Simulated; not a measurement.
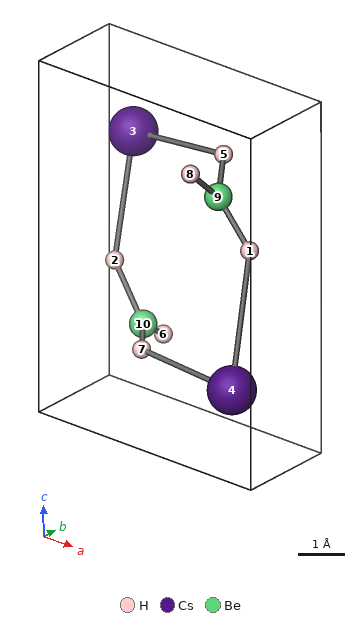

**Figure 1.** The input geometry (ball-and-stick view of the cell of the calculation, seen slightly off an axis; atoms are numbered from 1 in the order of the input).

# Run report: CsBeH₃, molecular dynamics (part 1 of 3)

The run: molecular dynamics of CsBeH₃ (10 atoms in the cell). Method and program: DFT, PBEsol, plane waves, PAW, no spin polarisation.

The structure is a deliberately distorted cell. Figures and captions count atoms from 1; the log counts them from 0 in places.

**Log**
```
Warning: md: disabling space-group detection — thermal motion breaks the input geometry's symmetry, so no spatial operation reduces the k-mesh or symmetrises the density; time reversal is kept, so that k and −k are solved as one point where they differ and the mesh holds both, and exact exchange and, on two spinor components, a DFT+U term hold to it where the run has them: on two components no moment then forms, and a state that bears one, which a typed moment (crystal.atoms[].spin; refused beside efield: under a hybrid functional) reaches, can lie lower, under hf by electronvolts; crystal.symmetry.detect: false (a key that needs symmetry detection or time reversal refuses this as the deck is read) with time_reversal: false beside it drops time reversal too
Engine: dft, aarch64-unknown-linux-gnu
Pseudopotentials: kind: paw
Pseudopotential: H, paw, valence charge 1, recommended cutoff 420 eV (normal), H.paw
Pseudopotential: Cs, paw, valence charge 9, recommended cutoff 420 eV (normal), Cs.paw
Pseudopotential: Be, paw, valence charge 2, recommended cutoff 420 eV (normal), Be.paw
Functional definition: PBEsol
  exchange = pbesol_x
  correlation = pbesol_c
Crystal: 10 atoms, lattice volume = 219.897 Å³
Basis set: ecut = 420 eV, 4313 PW (Γ), exchange–correlation on 72×80×108 points (8 copies of the dense FFT grid, shifted against one another)
Bands: 24, of which v1, the nominal top of the filled ones, is band 14 counted from 1 (13 counted from 0)
Symmetry: 1 space group operations
k-points: 8
Non-local potential: H, projectors of the file, l = 0: 2, l = 1: 1
Non-local potential: Cs, projectors of the file, l = 0: 3, l = 1: 2, l = 2: 2, l = 3: 2
Non-local potential: Be, projectors of the file, l = 0: 2, l = 1: 2, l = 2: 1
PAW form: soft (Blöchl's): semilocal exchange-correlation on the pseudo side does not see the compensation charge
PAW frozen core: Cs, regenerated for the run's functional, and the local potential with it (the file was generated under x = pbe(κ = 0.804, μ = 0.2195149727645171), c = pbe(β = 0.06672455060314922))
PAW frozen core: Be, regenerated for the run's functional, and the local potential with it (the file was generated under x = pbe(κ = 0.804, μ = 0.2195149727645171), c = pbe(β = 0.06672455060314922))
PAW one-centre angular grid: H, 110 points (default); XC on 64 Gauss nodes
PAW one-centre angular grid: Cs, 194 points (default); XC on 64 Gauss nodes
PAW one-centre angular grid: Be, 110 points (default); XC on 64 Gauss nodes
Initial density: superposition of atomic densities (neutral atoms: chi_scale 0, normalization atom), corrected by the library's trained network
Initial wavefunctions: pseudopotential atomic-orbital guess
Functional: x = pbesol(κ = 0.804, μ = 0.12345679012345678), c = pbesol(β = 0.046)
SCF iter   1: F=—  HF=-11446.314267 eV  |F-HF|=—  |Δ(HF+E_count)|=         —  Δρ=4.34e-3  dr2=3.81e-2  ethr=1.77e-3  ⟨swp⟩=10.0  Hψ=1318  notcnv=0  defer=4
preconditioner: auto → Resta (q_TF=auto, 1.935 Å⁻¹)  ε∞=2.5  [insulator: Δε(μ)=2.546 eV  Ē_g=10.159 eV  σ=0.100 eV  W_gap=1.00  n_scr=26 (ndim 8)  ℏωp=12.3 eV  f_vac=0.097  D(μ)=0.00/eV (n_scr^D=0)  ε∞_Penn≈2.5]
SCF iter   2: F=—  HF=-11446.301963 eV  |F-HF|=—  |Δ(HF+E_count)|=   1.23e-2  Δρ=1.76e-3  dr2=6.35e-3  ethr=1.36e-4  ⟨swp⟩=1.0  Hψ=256  notcnv=0  defer=4
SCF iter   3: F=—  HF=-11446.300562 eV  |F-HF|=—  |Δ(HF+E_count)|=   1.40e-3  Δρ=1.82e-4  dr2=9.40e-5  ethr=2.27e-5  ⟨swp⟩=2.0  Hψ=210  notcnv=0  defer=4
SCF iter   4: F=—  HF=-11446.300629 eV  |F-HF|=—  |Δ(HF+E_count)|=   6.75e-5  Δρ=7.08e-5  dr2=1.14e-5  ethr=3.36e-7  ⟨swp⟩=2.2  Hψ=261  notcnv=0  defer=4
SCF iter   5: F=—  HF=-11446.300651 eV  |F-HF|=—  |Δ(HF+E_count)|=   2.21e-5  Δρ=1.20e-5  dr2=4.95e-7  ethr=4.08e-8  ⟨swp⟩=2.0  Hψ=255  notcnv=0  defer=4
SCF iter   6: F=—  HF=-11446.300678 eV  |F-HF|=—  |Δ(HF+E_count)|=   2.71e-5  Δρ=2.74e-6  dr2=3.19e-8  ethr=1.77e-9  ⟨swp⟩=2.0  Hψ=262  notcnv=0  defer=4
SCF iter   7: F=-11446.300679 eV  HF=-11446.300679 eV  |F-HF|=4.41e-9  |Δ(HF+E_count)|=   9.89e-8  Δρ=6.45e-7  dr2=1.85e-9  ethr=3.57e-11  ⟨swp⟩=4.2  Hψ=562  notcnv=0
SCF 1 converged in 7 iterations: F = -11446.300679 eV  dr2 = 1.85e-9
  greatest PAW one-centre occupation: 0.926 electrons in one spin orbital (limit 2), on the Cs atom at site 2 (counted from 0), in its partial waves of l = 0
md step     0: t =     0.00 fs  T =   900.0 K  F+E_penalty+E_count = -11446.30067858 eV  E_kin = 1.047006 eV  conserved = -11445.25367259 eV  (7 SCF iters)
Initial density: handed on by an earlier stage of this run
Initial wavefunctions: those handed on with the density
iter 1 solved again at ethr=1.72e-5 eV; its pass at ethr=3.10e-3 eV (dr2=4.81e-3 eV) is discarded
SCF iter   1: F=—  HF=-11446.334626 eV  |F-HF|=—  |Δ(HF+E_count)|=         —  Δρ=1.48e-3  dr2=5.03e-3  ethr=1.72e-5  ⟨swp⟩=1.5  Hψ=1118  notcnv=0
preconditioner: auto → Resta (q_TF=auto, 1.935 Å⁻¹)  ε∞=2.5  [insulator: Δε(μ)=2.613 eV  Ē_g=10.176 eV  σ=0.100 eV  W_gap=1.00  n_scr=26 (ndim 8)  ℏωp=12.3 eV  f_vac=0.094  D(μ)=0.00/eV (n_scr^D=0)  ε∞_Penn≈2.5]
SCF iter   2: F=—  HF=-11446.333339 eV  |F-HF|=—  |Δ(HF+E_count)|=   1.29e-3  Δρ=6.69e-4  dr2=9.14e-4  ethr=1.72e-5  ⟨swp⟩=2.0  Hψ=222  notcnv=0
SCF iter   3: F=—  HF=-11446.333122 eV  |F-HF|=—  |Δ(HF+E_count)|=   2.17e-4  Δρ=6.21e-5  dr2=9.81e-6  ethr=3.27e-6  ⟨swp⟩=2.0  Hψ=232  notcnv=0
SCF iter   4: F=—  HF=-11446.333159 eV  |F-HF|=—  |Δ(HF+E_count)|=   3.65e-5  Δρ=1.32e-5  dr2=7.38e-7  ethr=3.50e-8  ⟨swp⟩=2.0  Hψ=240  notcnv=0
SCF iter   5: F=—  HF=-11446.333160 eV  |F-HF|=—  |Δ(HF+E_count)|=   1.02e-6  Δρ=3.79e-6  dr2=7.44e-8  ethr=2.64e-9  ⟨swp⟩=2.0  Hψ=286  notcnv=0
SCF iter   6: F=-11446.333160 eV  HF=-11446.333160 eV  |F-HF|=7.91e-9  |Δ(HF+E_count)|=   1.55e-7  Δρ=8.96e-7  dr2=3.04e-9  ethr=3.57e-11  ⟨swp⟩=4.5  Hψ=568  notcnv=0
SCF 2 converged in 6 iterations: F = -11446.333160 eV  dr2 = 3.04e-9
md step     1: t =     0.50 fs  T =   927.4 K  F+E_penalty+E_count = -11446.33315975 eV  E_kin = 1.078868 eV  conserved = -11445.25429174 eV  (6 SCF iters)
[... from here on the SCF iterations and repeated set-up lines of each step are left out, up to the last step ...]
SCF 3 converged in 6 iterations: F = -11446.388454 eV  dr2 = 4.51e-9
md step     2: t =     1.00 fs  T =   974.2 K  F+E_penalty+E_count = -11446.38845400 eV  E_kin = 1.133279 eV  conserved = -11445.25517265 eV  (6 SCF iters)
SCF 4 converged in 7 iterations: F = -11446.452743 eV  dr2 = 4.33e-10
md step     3: t =     1.50 fs  T =  1028.7 K  F+E_penalty+E_count = -11446.45274258 eV  E_kin = 1.196696 eV  conserved = -11445.25603751 eV  (7 SCF iters)
SCF 5 converged in 6 iterations: F = -11446.512077 eV  dr2 = 8.44e-9
md step     4: t =     2.00 fs  T =  1079.1 K  F+E_penalty+E_count = -11446.51207745 eV  E_kin = 1.255377 eV  conserved = -11445.25667489 eV  (6 SCF iters)
SCF 6 converged in 4 iterations: F = -11446.555663 eV  dr2 = 8.29e-10
md step     5: t =     2.50 fs  T =  1116.3 K  F+E_penalty+E_count = -11446.55566348 eV  E_kin = 1.298616 eV  conserved = -11445.25699220 eV  (4 SCF iters)
SCF 7 converged in 3 iterations: F = -11446.577393 eV  dr2 = 2.75e-9
md step     6: t =     3.00 fs  T =  1134.9 K  F+E_penalty+E_count = -11446.57739255 eV  E_kin = 1.320283 eV  conserved = -11445.25700843 eV  (3 SCF iters)
SCF 8 converged in 3 iterations: F = -11446.575717 eV  dr2 = 8.65e-10
md step     7: t =     3.50 fs  T =  1133.6 K  F+E_penalty+E_count = -11446.57571725 eV  E_kin = 1.318744 eV  conserved = -11445.25680948 eV  (3 SCF iters)
SCF 9 converged in 3 iterations: F = -11446.552517 eV  dr2 = 2.20e-9
md step     8: t =     4.00 fs  T =  1113.8 K  F+E_penalty+E_count = -11446.55251656 eV  E_kin = 1.295779 eV  conserved = -11445.25649411 eV  (3 SCF iters)
SCF 10 converged in 3 iterations: F = -11446.511668 eV  dr2 = 1.84e-9
md step     9: t =     4.50 fs  T =  1079.0 K  F+E_penalty+E_count = -11446.51166753 eV  E_kin = 1.255187 eV  conserved = -11445.25614506 eV  (3 SCF iters)
SCF 11 converged in 6 iterations: F = -11446.457809 eV  dr2 = 4.95e-9
md step    10: t =     5.00 fs  T =  1032.9 K  F+E_penalty+E_count = -11446.45780939 eV  E_kin = 1.201557 eV  conserved = -11445.25581594 eV  (6 SCF iters)
SCF 12 converged in 3 iterations: F = -11446.395514 eV  dr2 = 5.70e-9
md step    11: t =     5.50 fs  T =   979.5 K  F+E_penalty+E_count = -11446.39551389 eV  E_kin = 1.139442 eV  conserved = -11445.25553038 eV  (3 SCF iters)
SCF 13 converged in 3 iterations: F = -11446.328874 eV  dr2 = 2.10e-9
md step    12: t =     6.00 fs  T =   922.3 K  F+E_penalty+E_count = -11446.32887368 eV  E_kin = 1.072938 eV  conserved = -11445.25529027 eV  (3 SCF iters)
SCF 14 converged in 3 iterations: F = -11446.261417 eV  dr2 = 1.64e-9
md step    13: t =     6.50 fs  T =   864.4 K  F+E_penalty+E_count = -11446.26141696 eV  E_kin = 1.005586 eV  conserved = -11445.25508634 eV  (3 SCF iters)
SCF 15 converged in 3 iterations: F = -11446.196218 eV  dr2 = 2.12e-9
md step    14: t =     7.00 fs  T =   808.4 K  F+E_penalty+E_count = -11446.19621785 eV  E_kin = 0.940478 eV  conserved = -11445.25490448 eV  (3 SCF iters)
SCF 16 converged in 3 iterations: F = -11446.136077 eV  dr2 = 6.42e-10
md step    15: t =     7.50 fs  T =   756.8 K  F+E_penalty+E_count = -11446.13607655 eV  E_kin = 0.880428 eV  conserved = -11445.25473275 eV  (3 SCF iters)
SCF 17 converged in 3 iterations: F = -11446.083666 eV  dr2 = 6.11e-9
md step    16: t =     8.00 fs  T =   711.8 K  F+E_penalty+E_count = -11446.08366628 eV  E_kin = 0.828115 eV  conserved = -11445.25456648 eV  (3 SCF iters)
SCF 18 converged in 3 iterations: F = -11446.041580 eV  dr2 = 2.53e-9
md step    17: t =     8.50 fs  T =   675.8 K  F+E_penalty+E_count = -11446.04158042 eV  E_kin = 0.786129 eV  conserved = -11445.25440983 eV  (3 SCF iters)
SCF 19 converged in 3 iterations: F = -11446.012255 eV  dr2 = 3.04e-9
md step    18: t =     9.00 fs  T =   650.6 K  F+E_penalty+E_count = -11446.01225531 eV  E_kin = 0.756895 eV  conserved = -11445.25427417 eV  (3 SCF iters)
SCF 20 converged in 3 iterations: F = -11445.997785 eV  dr2 = 1.44e-9
md step    19: t =     9.50 fs  T =   638.2 K  F+E_penalty+E_count = -11445.99778519 eV  E_kin = 0.742491 eV  conserved = -11445.25417524 eV  (3 SCF iters)
SCF 21 converged in 6 iterations: F = -11445.999680 eV  dr2 = 2.45e-9
md step    20: t =    10.00 fs  T =   639.9 K  F+E_penalty+E_count = -11445.99967965 eV  E_kin = 0.744409 eV  conserved = -11445.25412926 eV  (6 SCF iters)
SCF 22 converged in 3 iterations: F = -11446.018627 eV  dr2 = 2.94e-9
md step    21: t =    10.50 fs  T =   656.2 K  F+E_penalty+E_count = -11446.01862674 eV  E_kin = 0.763327 eV  conserved = -11445.25414647 eV  (3 SCF iters)
SCF 23 converged in 3 iterations: F = -11446.054320 eV  dr2 = 2.19e-9
md step    22: t =    11.00 fs  T =   686.8 K  F+E_penalty+E_count = -11446.05431983 eV  E_kin = 0.798934 eV  conserved = -11445.25423181 eV  (3 SCF iters)
SCF 24 converged in 3 iterations: F = -11446.105380 eV  dr2 = 3.02e-9
md step    23: t =    11.50 fs  T =   730.5 K  F+E_penalty+E_count = -11446.10537971 eV  E_kin = 0.849848 eV  conserved = -11445.25438594 eV  (3 SCF iters)
SCF 25 converged in 3 iterations: F = -11446.169371 eV  dr2 = 3.32e-9
md step    24: t =    12.00 fs  T =   785.4 K  F+E_penalty+E_count = -11446.16937137 eV  E_kin = 0.913639 eV  conserved = -11445.25460375 eV  (3 SCF iters)
SCF 26 converged in 3 iterations: F = -11446.242888 eV  dr2 = 3.13e-9
md step    25: t =    12.50 fs  T =   848.3 K  F+E_penalty+E_count = -11446.24288812 eV  E_kin = 0.986905 eV  conserved = -11445.25487865 eV  (3 SCF iters)
SCF 27 converged in 3 iterations: F = -11446.321670 eV  dr2 = 6.76e-9
md step    26: t =    13.00 fs  T =   915.8 K  F+E_penalty+E_count = -11446.32166992 eV  E_kin = 1.065391 eV  conserved = -11445.25520356 eV  (3 SCF iters)
SCF 28 converged in 3 iterations: F = -11446.400737 eV  dr2 = 1.56e-9
md step    27: t =    13.50 fs  T =   983.5 K  F+E_penalty+E_count = -11446.40073744 eV  E_kin = 1.144123 eV  conserved = -11445.25556974 eV  (3 SCF iters)
SCF 29 converged in 3 iterations: F = -11446.474554 eV  dr2 = 3.93e-9
md step    28: t =    14.00 fs  T =  1046.6 K  F+E_penalty+E_count = -11446.47455417 eV  E_kin = 1.217572 eV  conserved = -11445.25596430 eV  (3 SCF iters)
SCF 30 converged in 3 iterations: F = -11446.537265 eV  dr2 = 1.61e-9
md step    29: t =    14.50 fs  T =  1100.2 K  F+E_penalty+E_count = -11446.53726459 eV  E_kin = 1.279900 eV  conserved = -11445.25636514 eV  (3 SCF iters)
SCF 31 converged in 6 iterations: F = -11446.583084 eV  dr2 = 4.18e-9
md step    30: t =    15.00 fs  T =  1139.3 K  F+E_penalty+E_count = -11446.58308432 eV  E_kin = 1.325356 eV  conserved = -11445.25673420 eV  (6 SCF iters)
SCF 32 converged in 3 iterations: F = -11446.606919 eV  dr2 = 8.11e-9
md step    31: t =    15.50 fs  T =  1159.5 K  F+E_penalty+E_count = -11446.60691922 eV  E_kin = 1.348898 eV  conserved = -11445.25701460 eV  (3 SCF iters)
SCF 33 converged in 3 iterations: F = -11446.605248 eV  dr2 = 3.89e-9
md step    32: t =    16.00 fs  T =  1157.9 K  F+E_penalty+E_count = -11446.60524802 eV  E_kin = 1.347079 eV  conserved = -11445.25713078 eV  (3 SCF iters)
SCF 34 converged in 4 iterations: F = -11446.577194 eV  dr2 = 8.02e-10
md step    33: t =    16.50 fs  T =  1133.9 K  F+E_penalty+E_count = -11446.57719381 eV  E_kin = 1.319094 eV  conserved = -11445.25701126 eV  (4 SCF iters)
SCF 35 converged in 4 iterations: F = -11446.525540 eV  dr2 = 4.95e-10
md step    34: t =    17.00 fs  T =  1089.8 K  F+E_penalty+E_count = -11446.52553996 eV  E_kin = 1.267769 eV  conserved = -11445.25661639 eV  (4 SCF iters)
SCF 36 converged in 3 iterations: F = -11446.457256 eV  dr2 = 4.08e-9
md step    35: t =    17.50 fs  T =  1031.6 K  F+E_penalty+E_count = -11446.45725572 eV  E_kin = 1.200058 eV  conserved = -11445.25596817 eV  (3 SCF iters)
SCF 37 converged in 3 iterations: F = -11446.383011 eV  dr2 = 9.88e-9
md step    36: t =    18.00 fs  T =   968.3 K  F+E_penalty+E_count = -11446.38301112 eV  E_kin = 1.126520 eV  conserved = -11445.25518172 eV  (3 SCF iters)
SCF 38 converged in 3 iterations: F = -11446.315348 eV  dr2 = 3.19e-9
md step    37: t =    18.50 fs  T =   910.7 K  F+E_penalty+E_count = -11446.31534766 eV  E_kin = 1.059507 eV  conserved = -11445.25445269 eV  (3 SCF iters)
SCF 39 converged in 3 iterations: F = -11446.265717 eV  dr2 = 2.39e-9
md step    38: t =    19.00 fs  T =   868.4 K  F+E_penalty+E_count = -11446.26571661 eV  E_kin = 1.010259 eV  conserved = -11445.25399358 eV  (3 SCF iters)
SCF 40 converged in 3 iterations: F = -11446.241311 eV  dr2 = 3.62e-9
md step    39: t =    19.50 fs  T =   847.4 K  F+E_penalty+E_count = -11446.24131106 eV  E_kin = 0.985833 eV  conserved = -11445.25394255 eV  (3 SCF iters)
SCF 41 converged in 6 iterations: F = -11446.243013 eV  dr2 = 4.61e-9
md step    40: t =    20.00 fs  T =   848.5 K  F+E_penalty+E_count = -11446.24301286 eV  E_kin = 0.987111 eV  conserved = -11445.25429875 eV  (6 SCF iters)
SCF 42 converged in 4 iterations: F = -11446.265411 eV  dr2 = 8.64e-10
md step    41: t =    20.50 fs  T =   867.2 K  F+E_penalty+E_count = -11446.26541132 eV  E_kin = 1.008821 eV  conserved = -11445.25492077 eV  (4 SCF iters)
SCF 43 converged in 3 iterations: F = -11446.298852 eV  dr2 = 3.05e-9
md step    42: t =    21.00 fs  T =   895.3 K  F+E_penalty+E_count = -11446.29885217 eV  E_kin = 1.041515 eV  conserved = -11445.25560102 eV  (3 SCF iters)
SCF 44 converged in 3 iterations: F = -11446.332508 eV  dr2 = 1.90e-9
md step    43: t =    21.50 fs  T =   923.7 K  F+E_penalty+E_count = -11446.33250777 eV  E_kin = 1.074546 eV  conserved = -11445.25615752 eV  (3 SCF iters)
SCF 45 converged in 3 iterations: F = -11446.357161 eV  dr2 = 1.09e-9
md step    44: t =    22.00 fs  T =   944.5 K  F+E_penalty+E_count = -11446.35716064 eV  E_kin = 1.098796 eV  conserved = -11445.25648944 eV  (3 SCF iters)
SCF 46 converged in 3 iterations: F = -11446.366818 eV  dr2 = 2.97e-9
md step    45: t =    22.50 fs  T =   952.7 K  F+E_penalty+E_count = -11446.36681848 eV  E_kin = 1.108280 eV  conserved = -11445.25658809 eV  (3 SCF iters)
SCF 47 converged in 3 iterations: F = -11446.358996 eV  dr2 = 3.27e-9
md step    46: t =    23.00 fs  T =   946.0 K  F+E_penalty+E_count = -11446.35899636 eV  E_kin = 1.100462 eV  conserved = -11445.25650577 eV  (3 SCF iters)
SCF 48 converged in 3 iterations: F = -11446.334045 eV  dr2 = 4.34e-9
md step    47: t =    23.50 fs  T =   924.6 K  F+E_penalty+E_count = -11446.33404539 eV  E_kin = 1.075619 eV  conserved = -11445.25631720 eV  (3 SCF iters)
SCF 49 converged in 3 iterations: F = -11446.294095 eV  dr2 = 1.20e-9
md step    48: t =    24.00 fs  T =   890.4 K  F+E_penalty+E_count = -11446.29409517 eV  E_kin = 1.035819 eV  conserved = -11445.25608792 eV  (3 SCF iters)
SCF 50 converged in 3 iterations: F = -11446.242083 eV  dr2 = 3.19e-9
md step    49: t =    24.50 fs  T =   845.8 K  F+E_penalty+E_count = -11446.24208344 eV  E_kin = 0.983961 eV  conserved = -11445.25585902 eV  (3 SCF iters)
SCF 51 converged in 6 iterations: F = -11446.181128 eV  dr2 = 3.85e-9
md step    50: t =    25.00 fs  T =   793.5 K  F+E_penalty+E_count = -11446.18112777 eV  E_kin = 0.923150 eV  conserved = -11445.25564610 eV  (6 SCF iters)
SCF 52 converged in 3 iterations: F = -11446.114279 eV  dr2 = 7.49e-9
md step    51: t =    25.50 fs  T =   736.2 K  F+E_penalty+E_count = -11446.11427942 eV  E_kin = 0.856448 eV  conserved = -11445.25544193 eV  (3 SCF iters)
SCF 53 converged in 3 iterations: F = -11446.044553 eV  dr2 = 2.90e-9
md step    52: t =    26.00 fs  T =   676.4 K  F+E_penalty+E_count = -11446.04455340 eV  E_kin = 0.786881 eV  conserved = -11445.25523588 eV  (3 SCF iters)
SCF 54 converged in 3 iterations: F = -11445.975070 eV  dr2 = 6.31e-9
md step    53: t =    26.50 fs  T =   616.8 K  F+E_penalty+E_count = -11445.97507018 eV  E_kin = 0.717580 eV  conserved = -11445.25502088 eV  (3 SCF iters)
SCF 55 converged in 3 iterations: F = -11445.909149 eV  dr2 = 6.09e-9
md step    54: t =    27.00 fs  T =   560.3 K  F+E_penalty+E_count = -11445.90914871 eV  E_kin = 0.651863 eV  conserved = -11445.25479649 eV  (3 SCF iters)
SCF 56 converged in 3 iterations: F = -11445.850254 eV  dr2 = 3.79e-9
md step    55: t =    27.50 fs  T =   509.9 K  F+E_penalty+E_count = -11445.85025388 eV  E_kin = 0.593181 eV  conserved = -11445.25457692 eV  (3 SCF iters)
SCF 57 converged in 3 iterations: F = -11445.801775 eV  dr2 = 6.91e-9
md step    56: t =    28.00 fs  T =   468.4 K  F+E_penalty+E_count = -11445.80177463 eV  E_kin = 0.544902 eV  conserved = -11445.25438374 eV  (3 SCF iters)
SCF 58 converged in 3 iterations: F = -11445.766686 eV  dr2 = 1.90e-9
md step    57: t =    28.50 fs  T =   438.4 K  F+E_penalty+E_count = -11445.76668633 eV  E_kin = 0.509976 eV  conserved = -11445.25423986 eV  (3 SCF iters)
SCF 59 converged in 3 iterations: F = -11445.747199 eV  dr2 = 4.33e-9
md step    58: t =    29.00 fs  T =   421.7 K  F+E_penalty+E_count = -11445.74719861 eV  E_kin = 0.490597 eV  conserved = -11445.25416183 eV  (3 SCF iters)
SCF 60 converged in 3 iterations: F = -11445.744496 eV  dr2 = 2.58e-9
md step    59: t =    29.50 fs  T =   419.4 K  F+E_penalty+E_count = -11445.74449593 eV  E_kin = 0.487944 eV  conserved = -11445.25415557 eV  (3 SCF iters)
iter 1 solved again at ethr=3.88e-6 eV; its pass at ethr=3.10e-3 eV (dr2=1.09e-3 eV) is discarded
SCF iter   1: F=—  HF=-11445.759094 eV  |F-HF|=—  |Δ(HF+E_count)|=         —  Δρ=8.10e-4  dr2=1.54e-3  ethr=3.88e-6  ⟨swp⟩=2.0  Hψ=1251  notcnv=0
eigensolver tolerance schedule calibrated: the retry pair's looser diagonalisation under-reported the residual by θ = 0.29 (0.10/decade); ethr = c·dr2/N_el runs at the constant in force after the calibration composes with the one it found (an armed cap, an earlier calibration), c = 9.7e-2
preconditioner: auto → Resta (q_TF=auto, 1.935 Å⁻¹)  ε∞=2.5  [insulator: Δε(μ)=2.356 eV  Ē_g=9.915 eV  σ=0.100 eV  W_gap=1.00  n_scr=26 (ndim 8)  ℏωp=12.3 eV  f_vac=0.087  D(μ)=0.00/eV (n_scr^D=0)  ε∞_Penn≈2.5]
SCF iter   2: F=—  HF=-11445.758718 eV  |F-HF|=—  |Δ(HF+E_count)|=   3.75e-4  Δρ=3.77e-4  dr2=3.10e-4  ethr=3.88e-6  ⟨swp⟩=2.0  Hψ=220  notcnv=0
SCF iter   3: F=—  HF=-11445.758638 eV  |F-HF|=—  |Δ(HF+E_count)|=   8.01e-5  Δρ=3.06e-5  dr2=2.92e-6  ethr=1.08e-6  ⟨swp⟩=2.0  Hψ=238  notcnv=0
SCF iter   4: F=—  HF=-11445.758640 eV  |F-HF|=—  |Δ(HF+E_count)|=   1.62e-6  Δρ=6.70e-6  dr2=1.89e-7  ethr=1.01e-8  ⟨swp⟩=2.0  Hψ=246  notcnv=0
SCF iter   5: F=—  HF=-11445.758640 eV  |F-HF|=—  |Δ(HF+E_count)|=   2.74e-7  Δρ=1.75e-6  dr2=1.86e-8  ethr=6.55e-10  ⟨swp⟩=2.0  Hψ=277  notcnv=0
SCF iter   6: F=-11445.758640 eV  HF=-11445.758640 eV  |F-HF|=3.01e-9  |Δ(HF+E_count)|=   2.71e-8  Δρ=4.65e-7  dr2=9.41e-10  ethr=3.47e-11  ⟨swp⟩=4.0  Hψ=560  notcnv=0
SCF 61 converged in 6 iterations: F = -11445.758640 eV  dr2 = 9.41e-10
md step    60: t =    30.00 fs  T =   431.6 K  F+E_penalty+E_count = -11445.75864022 eV  E_kin = 0.502084 eV  conserved = -11445.25421631 eV  (6 SCF iters)
```

Run time: the run behind this (10 atoms in its input) took 81 s of wall time on 2 threads of Arm Neoverse N1, with a peak memory of 0.47 GiB. Launch command: `dft run input.yaml --threads 2 --pin off --max-ram 2560MiB --backend cpu --events-out ev --progress --plain --runs-dir out`. The host was shared, and the program was a development build.
